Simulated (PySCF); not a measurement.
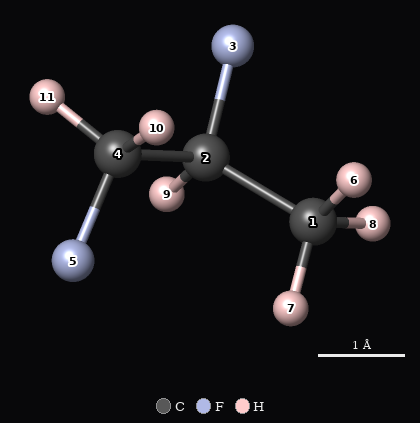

The input geometry (ball-and-stick view, seen at a tilt; atoms are numbered from 1 in the order of the input). Bond lengths as drawn: C–C 1.52 to 1.53 Å, C–F 1.37 to 1.38 Å and C–H 1.09 to 1.10 Å.

Excited-state calculation of C3H6F2

System: C3H6F2.
Method: TDDFT PBE0/def2-SVPD, vertical, gas phase, core orbitals frozen in the response (PySCF 2.14.0).

The geometry comes from this level: GFN2-xTB.

**Input file**
```
{"job": {"kind": "uv", "xc": "PBE0", "basis": "def2-SVPD", "nstates": 6, "ntriplets": 2}, "charge": 0, "multiplicity": 1}
C      1.243194    -0.371045    -0.066650
C      0.068529     0.588604    -0.136143
F      0.234199     1.598787     0.792064
C     -1.266510    -0.093272     0.170329
F     -1.593850    -0.937423    -0.856667
H      1.325955    -0.785410     0.935529
H      1.087198    -1.177432    -0.777605
H      2.167052     0.147080    -0.308933
H      0.012865     1.078788    -1.117147
H     -1.205851    -0.693783     1.083529
H     -2.067358     0.647776     0.255729
```

The first line tells a small driver script what to run in PySCF; the rest is the geometry in Å.

Machine: 1 CPU thread, shared host.

Launched with:
```bash
OMP_NUM_THREADS=1 python <driver script> task.json out
```

**Log**
```
coarse grid: 9152 points
cycle   1  E = -316.9616166797  dE =  3.582e-01  |g| = 5.566e-01  |ddm| = 3.786e+00
cycle   2  E = -316.9159905237  dE =  4.563e-02  |g| = 7.822e-01  |ddm| = 1.101e+00
cycle   3  E = -317.0162433399  dE = -1.003e-01  |g| = 6.007e-02  |ddm| = 5.939e-01
cycle   4  E = -317.0168434072  dE = -6.001e-04  |g| = 2.359e-02  |ddm| = 7.646e-02
cycle   5  E = -317.0169755030  dE = -1.321e-04  |g| = 3.644e-03  |ddm| = 2.973e-02
cycle   6  E = -317.0169780377  dE = -2.535e-06  |g| = 1.391e-03  |ddm| = 5.271e-03
final grid: 89064 points
cycle   7  E = -317.0601567590  dE = -2.719e-05  |g| = 8.023e-03  |ddm| = 6.818e-02
cycle   8  E = -317.0601464830  dE =  1.028e-05  |g| = 1.116e-02  |ddm| = 1.758e-02
cycle   9  E = -317.0601705352  dE = -2.405e-05  |g| = 9.578e-04  |ddm| = 9.246e-03
cycle  10  E = -317.0601707120  dE = -1.767e-07  |g| = 1.539e-04  |ddm| = 9.688e-04
cycle  11  E = -317.0601707164  dE = -4.411e-09  |g| = 3.339e-05  |ddm| = 2.053e-04
cycle  12  E = -317.0601707165  dE = -1.726e-10  |g| = 1.782e-05  |ddm| = 5.704e-05
```

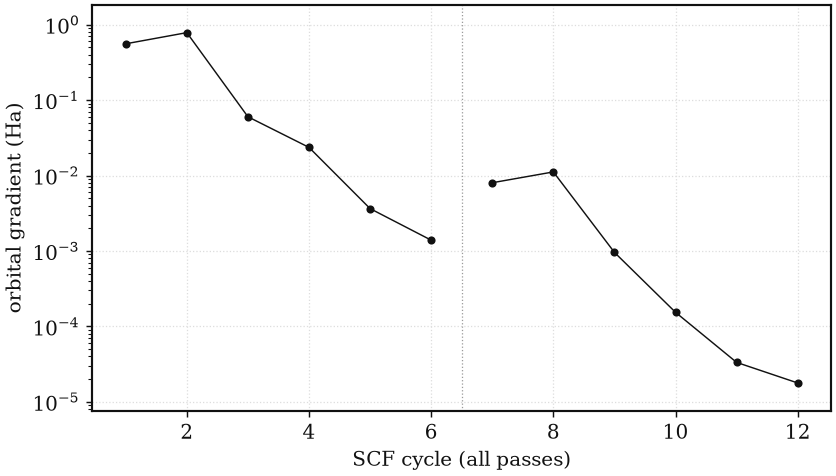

Convergence of the self-consistent field: orbital gradient against the SCF cycle. The dotted line marks the change from a coarse to the final integration grid. The first 6 cycles use a coarse grid, the final grid takes over at cycle 7, and the field converges after 12 cycles in all.

```
converged SCF energy = -317.0601707165

Static polarisability (au): isotropic 40.316, principal 37.854 40.018 43.076

Singlet excitations
state   eV       nm        f      main configurations
  1   8.9197    139.0   0.01471   H->L+1 0.71, H->L 0.23
  2   9.0265    137.4   0.01130   H->L 0.74, H->L+1 0.23
  3   9.1640    135.3   0.01331   H-1->L+1 0.59, H-1->L 0.30
  4   9.2407    134.2   0.01458   H-1->L 0.62, H-1->L+1 0.31
  5   9.7657    127.0   0.02426   H->L+2 0.85
  6   9.7918    126.6   0.01178   H->L+3 0.34, H-2->L 0.23, H-2->L+1 0.22

Triplet excitations (Tamm-Dancoff, eV): 8.4455 8.7471
```

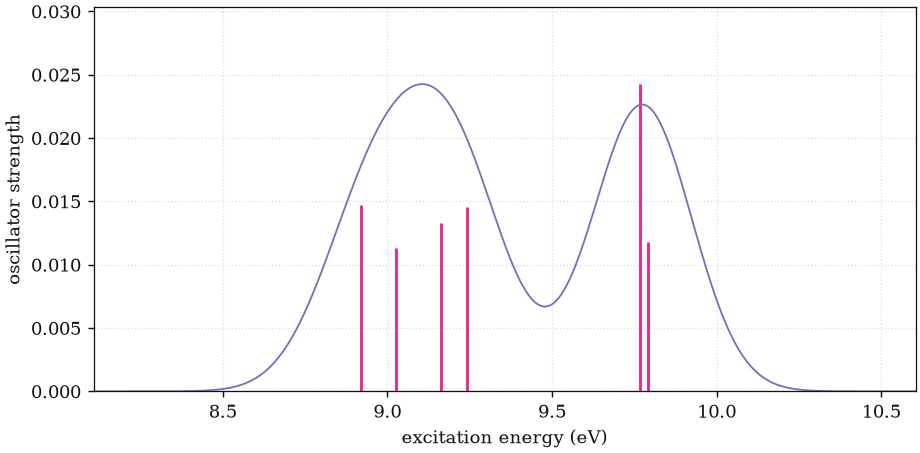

Computed excitations as sticks (degenerate states added up, dark ones marked on the axis), with a Gaussian envelope of 0.35 eV full width at half maximum, scaled to the tallest. Of the 6 states the lowest lies at 8.92 eV (f = 0.015); the strongest line is at 9.77 eV, or 127 nm (f = 0.024).

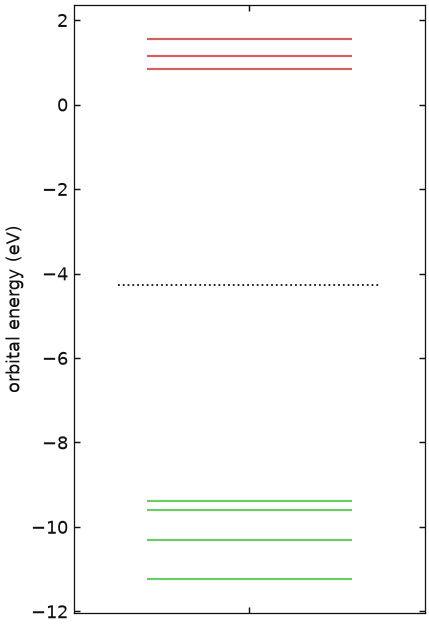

Orbital energies near the frontier; the dotted line parts filled from empty levels, and levels within 0.02 eV of each other stand side by side. Highest filled −9.38 eV, lowest empty 0.84 eV, 10.22 eV apart.

**Results in brief**

- outcome: converged
- total energy: −317.060171 hartree
- HOMO: −9.38 eV
- LUMO: 0.84 eV
- dipole moment: 0.59 D
- mean polarisability: 40.32 a.u.
- lowest singlet excitation: 8.92 eV
- wall time: 16 s
- peak memory: 0.64 GiB

Hardware: one thread of Arm Neoverse V1. The machine was shared with other jobs.
